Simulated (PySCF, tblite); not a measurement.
# CHAuO2: geometry, vibrations, single-point energies

Wanted: geometry, vibrations, single-point energies for CHAuO2 (`[O+]#[C-]->[Au][OH]`).

Programs: tblite 0.8.0 and PySCF 2.14.0, with routines of our own; each step states its level. All values are computed. Atoms count from 0.

4 further runs of the same task are left out: 4 for a known fault of the program.

### 1 The system as given

5 atoms, charge 0, multiplicity 1; geometry from: start built from the parent or by distance geometry.

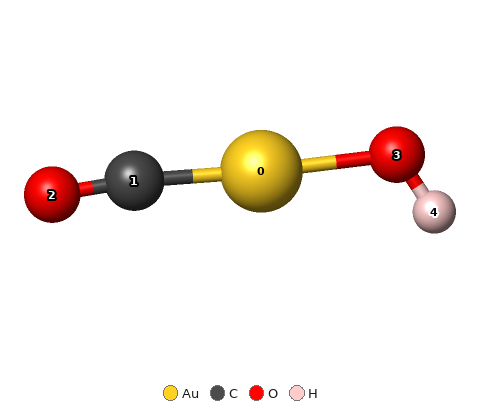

The starting geometry (gold amber, carbon dark grey, oxygen red, hydrogen pink); sticks join atoms by distance alone.

### 2 Optimising the geometry with GFN2-xTB

Job settings and geometry (Å):

```
{"job": {"kind": "relax", "xc": "GFN2-xTB", "basis": "xTB"}, "charge": 0, "multiplicity": 1}
Au    -0.055200     0.136300    -0.102800
C     -0.094300     0.221500     1.671400
O     -0.053000     0.190800     2.832700
O     -0.081400     0.110500    -2.008000
H      0.301200    -0.653400    -2.427700
```

Run with:

```console
$ OMP_NUM_THREADS=1 python redox_run.py task.json out
```

One launch serves the whole session: the jobs run in the order shown.

Output:

```text
step      E/eV     max force
  0    -396.85263    3.221
  1    -396.67038    8.594
  2    -396.89918    0.557
  3    -396.90176    0.171
  4    -396.90333    0.208
  5    -396.90401    0.168
  6    -396.90422    0.052
  7    -396.90424    0.018
  8    -396.90425    0.028
  9    -396.90428    0.051
 10    -396.90432    0.056
 11    -396.90434    0.032
 12    -396.90435    0.010
```

Along the way: (the energy doesn't fall at every step)

```tsv
step	energy from step 0 (eV)	largest force (eV/Å)
0	0.0000	3.2209
1	0.1822	8.5939
2	-0.0466	0.5570
3	-0.0491	0.1713
4	-0.0507	0.2082
5	-0.0514	0.1681
6	-0.0516	0.0520
7	-0.0516	0.0181
8	-0.0516	0.0276
9	-0.0517	0.0510
10	-0.0517	0.0563
11	-0.0517	0.0323
12	-0.0517	0.0100
```

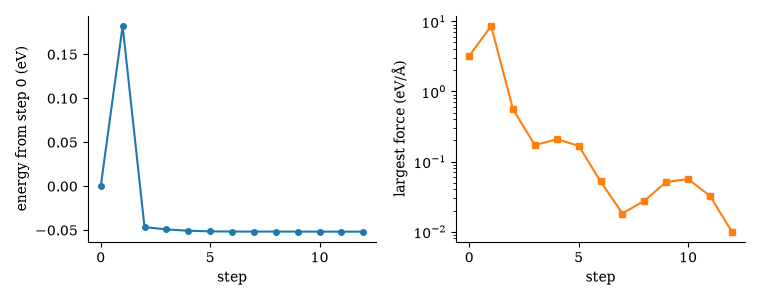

Energy and force, step by step.

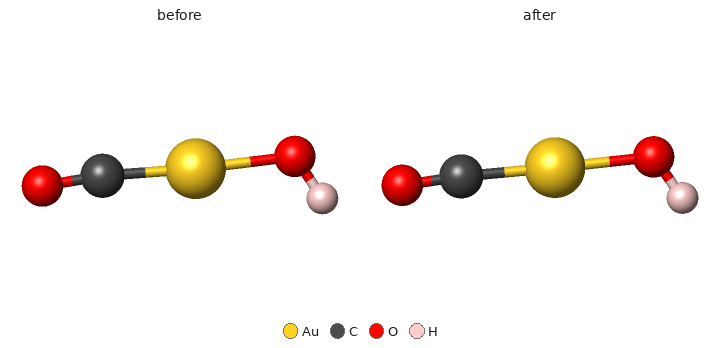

Before and after, at one scale.

Distances of close pairs at the start and the end, largest changes first:

```tsv
bond	before (Å)	after (Å)	change (Å)
C1–O2	1.162	1.135	-0.027
Au0–C1	1.777	1.794	+0.017
Au0–O3	1.906	1.891	-0.015
O3–H4	0.952	0.953	+0.001
```

The next job starts from the end point, and lists it.

### 3 Vibrational analysis with GFN2-xTB

Job settings and geometry (Å):

```
{"job": {"kind": "ir", "xc": "GFN2-xTB", "basis": "xTB"}, "charge": 0, "multiplicity": 1}
Au    -0.070179     0.145658    -0.105306
C     -0.080542     0.213029     1.686967
O     -0.059052     0.196287     2.821818
O     -0.073310     0.102173    -1.995386
H      0.300327    -0.651442    -2.442474
```

Output:

```text
mode    cm-1     km/mol
  1      89.9      3.63
  2      92.4     26.18
  3     404.3     15.30
  4     420.3      5.07
  5     447.7     89.28
  6     573.5     78.85
  7     697.4    259.18
  8    2161.7   1384.53
  9    3719.1      4.93
ZPE 51.477  H(298)-E 68.360  G(298)-E -24.401 kJ/mol  S 311.12 J/(mol K)
```

Which atoms move in the most intense modes:

```tsv
cm⁻¹	km/mol	atoms
92	26.2	O3 59 %, O2 28 %, Au0 12 %
404	15.3	C1 76 %, O2 11 %
420	5.1	C1 80 %
448	89.3	O2 38 %, O3 32 %, C1 28 %
574	78.8	O3 59 %, Au0 16 %, O2 15 %
697	259.2	H4 92 %
2162	1384.5	C1 62 %, O2 38 %
3719	4.9	H4 94 %
```

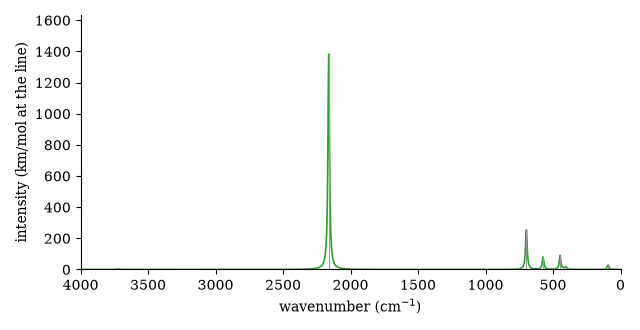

The infrared spectrum from these modes, unscaled. Lines are broadened to a width of 14 cm⁻¹ (Lorentzian).

### 4 Optimising the geometry at BP86-D3(BJ)/def2-SVP

Job settings and geometry (Å):

```
{"job": {"xc": "BP86", "basis": "def2-SVP", "d3": "d3bj", "grid": 1, "kind": "geom"}, "charge": 0, "multiplicity": 1}
Au    -0.070179     0.145658    -0.105306
C     -0.080542     0.213029     1.686967
O     -0.059052     0.196287     2.821818
O     -0.073310     0.102173    -1.995386
H      0.300327    -0.651442    -2.442474
```

Output:

```text
step   0  E = -324.91603683  max force = 0.049024
step   1  E = -324.92110838  max force = 0.017541
step   2  E = -324.92268217  max force = 0.002843
step   3  E = -324.92275282  max force = 0.000759
step   4  E = -324.92275632  max force = 0.000118
optimisation converged
```

Run time: 14 s. Hardware: 1 thread of Arm Neoverse V2, shared host.

Relaxation path:

```tsv
step	energy from step 0 (eV)	largest force component (eV/Å)
0	0.0000	2.5209
1	-0.1380	0.9020
2	-0.1808	0.1462
3	-0.1828	0.0390
4	-0.1828	0.0061
```

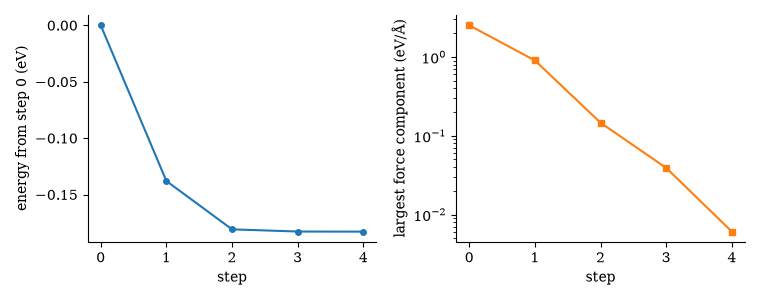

Energy and largest force along the relaxation.

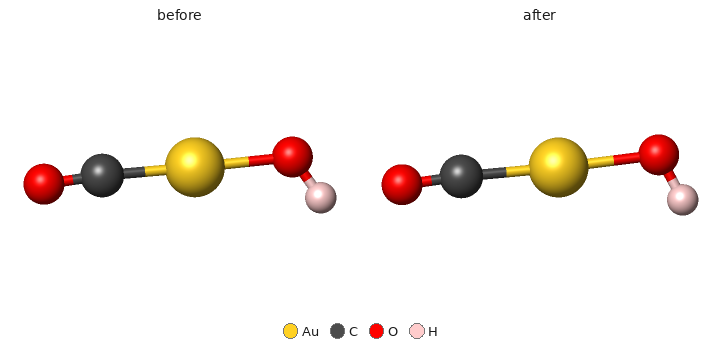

Before and after, at one scale.

Distances of close pairs at the start and the end, largest changes first:

```tsv
bond	before (Å)	after (Å)	change (Å)
Au0–C1	1.794	1.881	+0.087
Au0–O3	1.891	1.945	+0.055
O3–H4	0.953	0.978	+0.025
C1–O2	1.135	1.153	+0.018
```

The final coordinates are the input of the step that follows.

```tsv
at the end point	value
rotational constants (GHz, main isotopes)	640.8, 2.025, 2.018
dipole moment (D)	2.02
```

### 5 Single point (CHAuO₂): BP86-D3(BJ)/ma-def2-SVP

Geometry: BP86-D3(BJ)/def2-SVP.

Job settings and geometry (Å):

```
{"job": {"kind": "sp", "xc": "BP86", "basis": "ma-def2-SVP", "d3": "d3bj", "grid": 2}, "charge": 0, "multiplicity": 1}
Au    -0.066685     0.144021    -0.136203
C     -0.085848     0.202954     1.743324
O     -0.071699     0.192476     2.896428
O     -0.071646     0.141562    -2.081367
H      0.329137    -0.677705    -2.433628
```

Output:

```text
coarse grid: 26952 points
cycle   1  E = -323.7628577035  dE = -1.018e+01  |g| = 2.045e+00  |ddm| = 1.119e+01
cycle   2  E = -295.6846526518  dE =  2.808e+01  |g| = 7.527e+00  |ddm| = 1.239e+02
cycle   3  E = -324.8376438166  dE = -2.915e+01  |g| = 5.689e-01  |ddm| = 1.244e+02
cycle   4  E = -321.8491243375  dE =  2.989e+00  |g| = 3.563e+00  |ddm| = 3.214e+00
cycle   5  E = -324.8872355235  dE = -3.038e+00  |g| = 4.609e-01  |ddm| = 2.502e+00
cycle   6  E = -324.9108382068  dE = -2.360e-02  |g| = 3.436e-01  |ddm| = 5.734e-01
cycle   7  E = -324.9332237623  dE = -2.239e-02  |g| = 1.022e-01  |ddm| = 2.347e-01
cycle   8  E = -324.9345211938  dE = -1.297e-03  |g| = 7.864e-02  |ddm| = 1.027e-01
cycle   9  E = -324.9358449526  dE = -1.324e-03  |g| = 1.511e-02  |ddm| = 8.327e-02
cycle  10  E = -324.9359132740  dE = -6.832e-05  |g| = 4.051e-03  |ddm| = 2.553e-02
cycle  11  E = -324.9359170938  dE = -3.820e-06  |g| = 6.343e-04  |ddm| = 5.219e-03
final grid: 54592 points
cycle  12  E = -324.9358524724  dE =  3.597e-07  |g| = 1.386e-03  |ddm| = 2.335e-03
cycle  13  E = -324.9358476310  dE =  4.841e-06  |g| = 4.762e-03  |ddm| = 6.003e-03
cycle  14  E = -324.9358528359  dE = -5.205e-06  |g| = 6.710e-04  |ddm| = 4.766e-03
cycle  15  E = -324.9358529210  dE = -8.507e-08  |g| = 1.577e-04  |ddm| = 7.226e-04
cycle  16  E = -324.9358529262  dE = -5.199e-09  |g| = 2.581e-05  |ddm| = 1.318e-04
converged SCF energy = -324.9358529262
```

Run time: 5.5 s. Hardware: 1 thread of Arm Neoverse V2, shared host.

The fields below are evaluated on a grid from the run's orbitals.

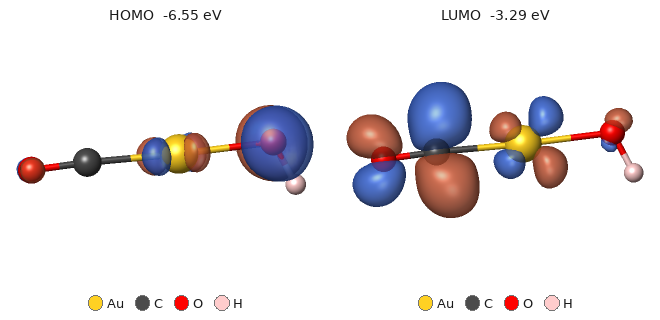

Frontier orbitals at BP86/ma-def2-SVP; each surface holds 70 % of the orbital's density, blue and red mark the sign.

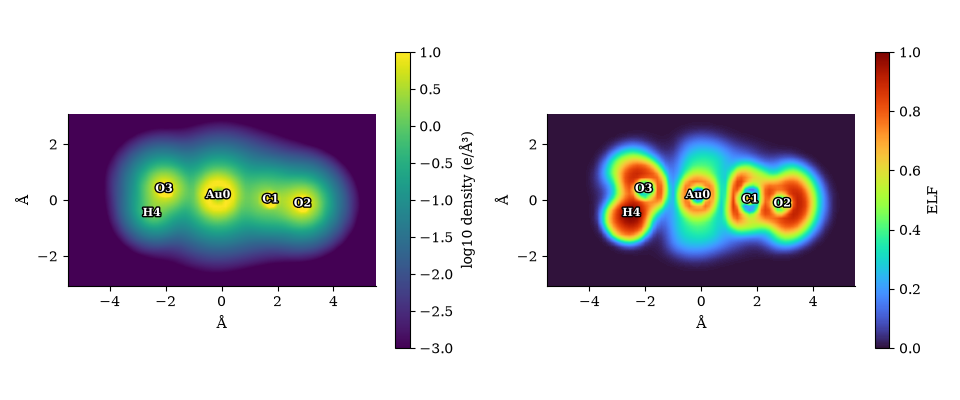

Density (left) and ELF (right) in a plane through or near 5 of the atoms.

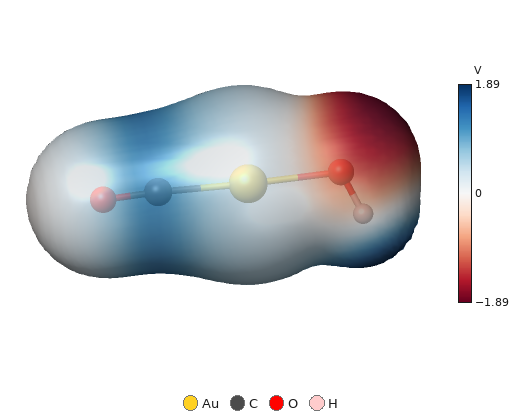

The potential that a unit positive charge feels on the 0.002 e/bohr³ surface, from -1.89 V near O3 to 1.78 V near H4.

### 6 Single point (CHAuO₂+ (doublet)): BP86-D3(BJ)/ma-def2-SVP

Geometry: BP86-D3(BJ)/def2-SVP, that of another charge or spin state.

Job settings and geometry (Å):

```
{"job": {"kind": "sp", "xc": "BP86", "basis": "ma-def2-SVP", "d3": "d3bj", "grid": 2}, "charge": 1, "multiplicity": 2}
Au    -0.066685     0.144021    -0.136203
C     -0.085848     0.202954     1.743324
O     -0.071699     0.192476     2.896428
O     -0.071646     0.141562    -2.081367
H      0.329137    -0.677705    -2.433628
```

Output:

```text
final grid: 54592 points
cycle   1  E = -324.5632833609  dE = -9.813e-10  |g| = 1.620e-05  |ddm| = 2.102e-04
converged SCF energy = -324.5632833609
```

Wall time 42 s (1 thread of Arm Neoverse V2, shared host).

### 7 Geometry optimisation with GFN2-xTB

This step treats CHAuO2+ (doublet).

Job settings and geometry (Å):

```
{"job": {"kind": "relax", "xc": "GFN2-xTB", "basis": "xTB"}, "charge": 1, "multiplicity": 2}
Au    -0.050400     0.137900    -0.141500
C     -0.096600     0.211600     1.720300
O     -0.054300     0.184900     2.899600
O     -0.074100     0.156200    -2.102000
H      0.325900    -0.681500    -2.422300
```

Output:

```text
step      E/eV     max force
  0    -381.81966    8.019
  1    -379.99925   35.192
  2    -382.10224    3.977
  3    -382.17002    1.861
  4    -382.20139    0.816
  5    -382.20892    0.711
  6    -382.23306    0.278
  7    -382.23582    0.284
  8    -382.24316    0.280
  9    -382.25153    0.194
 10    -382.25402    0.140
 11    -382.25479    0.124
 12    -382.25619    0.120
 13    -382.25715    0.124
 14    -382.25831    0.141
 15    -382.25922    0.116
 16    -382.25985    0.083
 17    -382.26038    0.106
 18    -382.26119    0.128
 19    -382.26204    0.143
 20    -382.26251    0.083
 21    -382.26273    0.068
 22    -382.26284    0.032
 23    -382.26286    0.017
 24    -382.26287    0.008
```

The steps of the relaxation: (the energy doesn't fall at every step)

```tsv
step	energy from step 0 (eV)	largest force (eV/Å)
0	0.0000	8.0187
1	1.8204	35.1917
2	-0.2826	3.9773
3	-0.3504	1.8606
4	-0.3817	0.8163
5	-0.3893	0.7107
6	-0.4134	0.2780
7	-0.4162	0.2837
8	-0.4235	0.2798
9	-0.4319	0.1940
10	-0.4344	0.1400
11	-0.4351	0.1235
12	-0.4365	0.1196
13	-0.4375	0.1241
14	-0.4386	0.1407
15	-0.4396	0.1160
16	-0.4402	0.0832
17	-0.4407	0.1057
18	-0.4415	0.1281
19	-0.4424	0.1434
20	-0.4429	0.0830
21	-0.4431	0.0680
22	-0.4432	0.0322
23	-0.4432	0.0165
24	-0.4432	0.0081
```

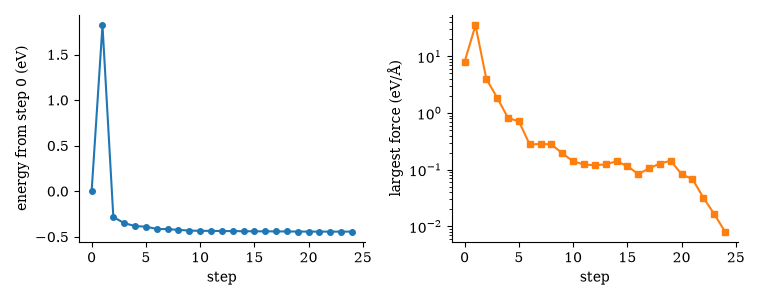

Energy and largest force along the relaxation.

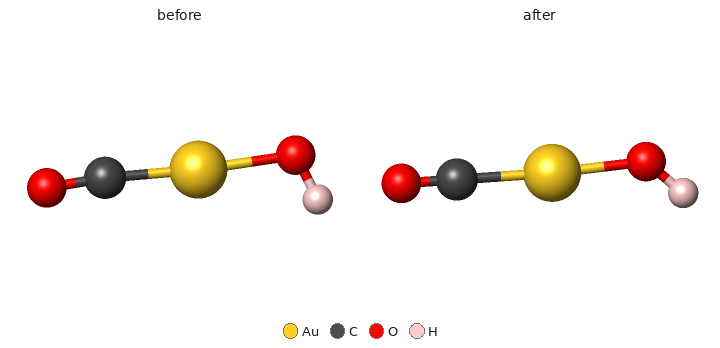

The geometry before (left) and after (right).

Close pairs (by a distance rule), those that changed most:

```tsv
bond	before (Å)	after (Å)	change (Å)
Au0–O3	1.961	1.886	-0.074
C1–O2	1.180	1.108	-0.073
Au0–C1	1.864	1.904	+0.040
O3–H4	0.982	0.966	-0.016
```

The end geometry stands in the next job.

(Part 1 of 2 ends here.)
